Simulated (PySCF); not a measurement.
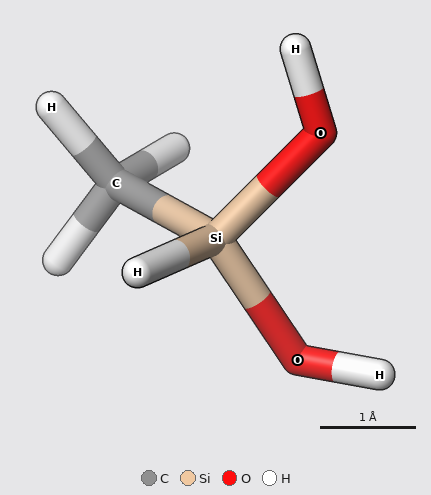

Fig. 1: The structure as given in the input (stick view, seen at a tilt). Bond lengths as drawn: C–H 1.08 to 1.09 Å, C–Si 1.89 Å, H–O 0.95 Å, H–Si 1.46 Å and O–Si 1.62 to 1.64 Å.

## Run report: CH6O2Si, geometry relaxation

CH6O2Si, SMILES C[SiH](O)O, computed with PBE0-D3(BJ)/def2-SVPD geometry optimisation, gas phase (PySCF 2.14.0).

## Input file
```
{"job": {"xc": "PBE0", "basis": "def2-SVPD", "d3": "d3bj", "grid": 2, "kind": "geom"}, "charge": 0, "multiplicity": 1}
C     -1.220207    -0.509881    -0.374968
Si     0.499737    -0.083088     0.289556
O      0.648160     1.488634     0.723862
O      1.556360    -0.294080    -0.921408
H     -1.232581    -1.507430    -0.799572
H     -1.528342     0.181338    -1.154744
H     -1.970639    -0.480061     0.409977
H      0.863056    -0.922901     1.433465
H      0.048317     1.874547     1.353648
H      2.336139     0.252922    -0.959818
```

The first line tells a small driver script what to run in PySCF; the rest is the geometry in Å.

Run as:
```bash
OMP_NUM_THREADS=1 python <driver script> task.json out
```

## Log
```
step   0  E = -481.20908342  max force = 0.031198
step   1  E = -481.21259070  max force = 0.001971
step   2  E = -481.21269029  max force = 0.001058
step   3  E = -481.21275674  max force = 0.000731
step   4  E = -481.21288708  max force = 0.002066
step   5  E = -481.21307536  max force = 0.003843
step   6  E = -481.21321671  max force = 0.003332
step   7  E = -481.21330265  max force = 0.000932
step   8  E = -481.21332377  max force = 0.000495
step   9  E = -481.21334460  max force = 0.001236
step  10  E = -481.21338176  max force = 0.002029
step  11  E = -481.21342928  max force = 0.002075
step  12  E = -481.21349134  max force = 0.001516
step  13  E = -481.21355705  max force = 0.001458
step  14  E = -481.21362594  max force = 0.001516
step  15  E = -481.21370040  max force = 0.001800
step  16  E = -481.21376972  max force = 0.001271
step  17  E = -481.21379051  max force = 0.001184
step  18  E = -481.21380171  max force = 0.001968
step  19  E = -481.21383587  max force = 0.000528
step  20  E = -481.21383925  max force = 0.000184
optimisation converged
```

## Trajectory as extended XYZ (Å, eV, eV/Å), 10 of the 21 frames kept, from step=0 to step=20
```
10
Properties=species:S:1:pos:R:3:forces:R:3 step=0 energy=-13094.36613
C    -1.2202   -0.5099   -0.3750    0.8089   0.2666   0.4178
Si    0.4997   -0.0831    0.2896   -1.6043  -0.7047  -0.0263
O     0.6482    1.4886    0.7239    0.2074   1.0436   0.1237
O     1.5564   -0.2941   -0.9214    0.7316  -0.3550  -1.1145
H    -1.2326   -1.5074   -0.7996    0.0611  -0.5398  -0.1815
H    -1.5283    0.1813   -1.1547   -0.0276   0.3458  -0.3310
H    -1.9706   -0.4801    0.4100   -0.3164   0.0071   0.4038
H     0.8631   -0.9229    1.4335    0.0511  -0.3707   0.4484
H     0.0483    1.8745    1.3537   -0.1792   0.1781   0.2607
H     2.3361    0.2529   -0.9598    0.2675   0.1291  -0.0009
10
Properties=species:S:1:pos:R:3:forces:R:3 step=2 energy=-13094.46427
C    -1.2121   -0.5255   -0.3789   -0.0363   0.0149  -0.0544
Si    0.4691   -0.0461    0.2430    0.0135  -0.0064   0.0338
O     0.5913    1.5693    0.6712   -0.0376   0.0099  -0.0390
O     1.5511   -0.2541   -1.0039   -0.0131   0.0207  -0.0224
H    -1.1917   -1.5518   -0.7751    0.0112  -0.0057   0.0154
H    -1.5398    0.1454   -1.1869    0.0140  -0.0083   0.0090
H    -1.9604   -0.4915    0.4271    0.0079   0.0018   0.0083
H     0.8528   -0.8834    1.4205    0.0052   0.0078   0.0021
H     0.0216    1.9206    1.3574    0.0196  -0.0131   0.0300
H     2.3725    0.2402   -0.9638    0.0156  -0.0216   0.0173
10
Properties=species:S:1:pos:R:3:forces:R:3 step=4 energy=-13094.46963
C    -1.2122   -0.5290   -0.3995    0.0800  -0.0680   0.1062
Si    0.4557   -0.0302    0.2385    0.0309   0.0146  -0.0730
O     0.5450    1.5871    0.6595   -0.0250   0.0609   0.0069
O     1.5378   -0.2328   -1.0089    0.0299   0.0365  -0.0222
H    -1.1669   -1.5658   -0.7630   -0.0484  -0.0166  -0.0280
H    -1.5324    0.1219   -1.2235   -0.0140   0.0138  -0.0281
H    -1.9590   -0.4834    0.4065   -0.0543  -0.0007  -0.0239
H     0.8602   -0.8490    1.4203   -0.0305  -0.0211   0.0339
H     0.0389    1.8977    1.4120    0.0244   0.0089   0.0270
H     2.3874    0.2066   -0.9314    0.0069  -0.0283   0.0012
10
Properties=species:S:1:pos:R:3:forces:R:3 step=7 energy=-13094.48094
C    -1.2024   -0.5645   -0.4463    0.0306  -0.0099   0.0479
Si    0.4220    0.0244    0.2265    0.0125   0.0081  -0.0226
O     0.4043    1.6433    0.6569   -0.0216   0.0010   0.0017
O     1.5238   -0.1460   -1.0104    0.0042  -0.0259   0.0254
H    -1.1231   -1.6175   -0.7541   -0.0119   0.0027  -0.0183
H    -1.5021    0.0332   -1.3186   -0.0055   0.0027  -0.0118
H    -1.9910   -0.4899    0.3169   -0.0099   0.0075  -0.0134
H     0.8418   -0.7561    1.4322   -0.0084  -0.0074   0.0018
H     0.1525    1.8687    1.5544    0.0158   0.0010  -0.0001
H     2.4285    0.1275   -0.8470   -0.0056   0.0201  -0.0106
10
Properties=species:S:1:pos:R:3:forces:R:3 step=9 energy=-13094.48208
C    -1.2004   -0.5687   -0.4491   -0.0398   0.0183  -0.0636
Si    0.4201    0.0213    0.2306   -0.0051  -0.0024   0.0335
O     0.3951    1.6420    0.6561   -0.0139  -0.0096  -0.0140
O     1.5286   -0.1532   -0.9989   -0.0001  -0.0282   0.0045
H    -1.1320   -1.6214   -0.7613    0.0163   0.0042   0.0165
H    -1.4882    0.0282   -1.3276    0.0126  -0.0005   0.0132
H    -2.0022   -0.4836    0.2990    0.0180  -0.0004   0.0128
H     0.8290   -0.7550    1.4435    0.0024   0.0064  -0.0076
H     0.1774    1.8689    1.5619    0.0121  -0.0057   0.0052
H     2.4270    0.1445   -0.8437   -0.0024   0.0179  -0.0007
10
Properties=species:S:1:pos:R:3:forces:R:3 step=11 energy=-13094.48438
C    -1.1985   -0.5786   -0.4801   -0.0715   0.0594  -0.1067
Si    0.3980    0.0149    0.2476   -0.0211   0.0015   0.0493
O     0.3394    1.6381    0.6609   -0.0195   0.0003  -0.0012
O     1.5359   -0.1718   -0.9524    0.0305  -0.0374  -0.0323
H    -1.1359   -1.6348   -0.7798    0.0313  -0.0030   0.0354
H    -1.4370    0.0110   -1.3791    0.0099  -0.0078   0.0223
H    -2.0318   -0.4645    0.2281    0.0223  -0.0171   0.0281
H     0.7777   -0.7406    1.4827    0.0090   0.0050  -0.0089
H     0.2934    1.8624    1.5918    0.0080  -0.0061   0.0027
H     2.4135    0.1870   -0.8090    0.0012   0.0052   0.0112
10
Properties=species:S:1:pos:R:3:forces:R:3 step=13 energy=-13094.48786
C    -1.1987   -0.5856   -0.5444   -0.0090   0.0750   0.0197
Si    0.3480    0.0130    0.2764   -0.0101   0.0161   0.0015
O     0.1967    1.6251    0.7111   -0.0252  -0.0233  -0.0118
O     1.5467   -0.1739   -0.8691    0.0465  -0.0034  -0.0035
H    -1.1096   -1.6466   -0.8167    0.0049  -0.0093   0.0000
H    -1.3705   -0.0083   -1.4649   -0.0168  -0.0104  -0.0034
H    -2.0708   -0.4583    0.1119   -0.0074  -0.0250   0.0034
H     0.6930   -0.7333    1.5262    0.0125  -0.0193  -0.0133
H     0.5146    1.8722    1.5810   -0.0040   0.0222   0.0049
H     2.4051    0.2188   -0.7009    0.0085  -0.0227   0.0026
10
Properties=species:S:1:pos:R:3:forces:R:3 step=16 energy=-13094.49365
C    -1.1945   -0.5837   -0.5663    0.0149  -0.0653   0.0548
Si    0.3287    0.0374    0.2785    0.0197  -0.0080  -0.0242
O     0.0441    1.6127    0.7694    0.0282  -0.0262  -0.0065
O     1.5578   -0.0851   -0.8502   -0.0255   0.0264   0.0287
H    -1.0565   -1.6374   -0.8500   -0.0151   0.0154  -0.0274
H    -1.4000   -0.0056   -1.4780    0.0037   0.0227  -0.0016
H    -2.0670   -0.5151    0.0985   -0.0055   0.0169  -0.0106
H     0.7185   -0.7487    1.4903   -0.0053   0.0076   0.0027
H     0.5629    1.9590    1.4978   -0.0108   0.0117  -0.0191
H     2.4606    0.0896   -0.5795   -0.0042  -0.0012   0.0031
10
Properties=species:S:1:pos:R:3:forces:R:3 step=18 energy=-13094.49452
C    -1.1908   -0.5955   -0.5559   -0.0490   0.0128  -0.1012
Si    0.3324    0.0293    0.2861   -0.0263  -0.0123   0.0493
O     0.0021    1.5940    0.7721   -0.0484   0.0237   0.0070
O     1.5675   -0.0442   -0.8356    0.0256  -0.0330  -0.0622
H    -1.0680   -1.6363   -0.8879    0.0240   0.0015   0.0332
H    -1.3995    0.0162   -1.4472    0.0149   0.0073   0.0246
H    -2.0669   -0.5369    0.1052    0.0282  -0.0047   0.0268
H     0.7441   -0.7613    1.4873   -0.0004   0.0126   0.0071
H     0.5586    2.0157    1.4278    0.0253  -0.0128   0.0022
H     2.4751    0.0421   -0.5412    0.0060   0.0051   0.0131
10
Properties=species:S:1:pos:R:3:forces:R:3 step=20 energy=-13094.49554
C    -1.1925   -0.5917   -0.5632   -0.0017  -0.0070  -0.0095
Si    0.3274    0.0284    0.2875   -0.0003  -0.0055   0.0048
O     0.0024    1.5944    0.7767   -0.0021   0.0071  -0.0026
O     1.5662   -0.0585   -0.8325    0.0022  -0.0014  -0.0075
H    -1.0625   -1.6353   -0.8827    0.0004   0.0016   0.0000
H    -1.3956    0.0170   -1.4565   -0.0009   0.0043   0.0045
H    -2.0663   -0.5319    0.1005    0.0014  -0.0010   0.0040
H     0.7309   -0.7609    1.4922   -0.0022   0.0051   0.0038
H     0.5733    2.0075    1.4263    0.0028  -0.0013  -0.0012
H     2.4711    0.0539   -0.5376    0.0003  -0.0019   0.0037
```

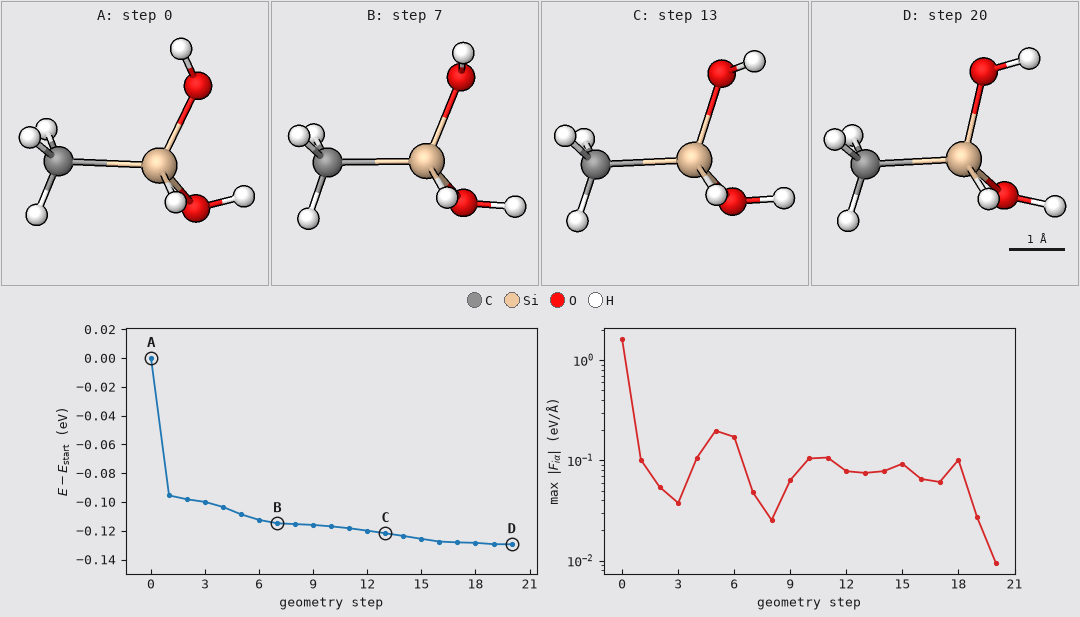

Fig. 2: Frames of the relaxation (ball-and-stick view, seen at a tilt) above the curves, on which the letters mark them (steps are counted from 0).

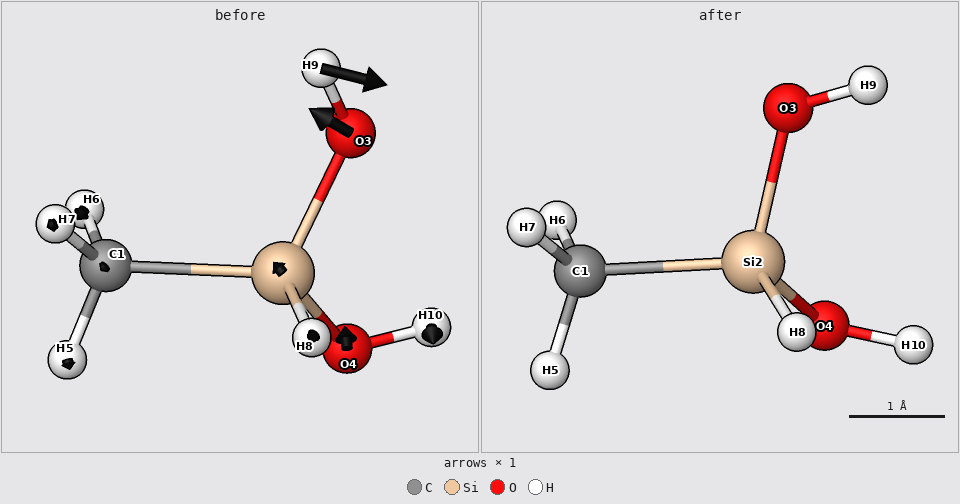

Fig. 3: Before (left) and after (right) the relaxation, at one scale (ball-and-stick view, seen at a tilt). The black arrows give the displacements, at true length. H9 moves most after the best rigid fit: 0.73 Å. By element the largest moves are H 0.73 Å, O 0.55 Å, Si 0.16 Å, C 0.09 Å. Distances before and after: Si2–O4 1.621 → 1.672 Å, C1–Si2 1.893 → 1.849 Å, Si2–O3 1.637 → 1.673 Å, Si2–H8 1.465 → 1.496 Å. Among the angles that change: O3–Si2–O4 105.3° → 112.9°, C1–Si2–O3 113.1° → 106.8°, C1–Si2–H8 111.7° → 114.5°. Over 20 geometry steps the energy falls by 0.129 eV. Largest force component: 1.6 eV/Å at the start, 0.0095 eV/Å at the end. (Atoms are counted from 1 in the order of the input.)

## Summary

```json
{"quantity": "outcome", "value": "converged"}
{"quantity": "total energy", "value": "−481.213839 hartree"}
{"quantity": "dipole moment", "value": "1.81 D"}
{"quantity": "point group", "value": "C1"}
{"quantity": "hardware", "value": "1 CPU thread, shared host"}
{"quantity": "wall time", "value": "2.5 min"}
{"quantity": "peak memory", "value": "0.56 GiB"}
```

Hardware used: one thread of Arm Neoverse V2. The machine was shared with other jobs.
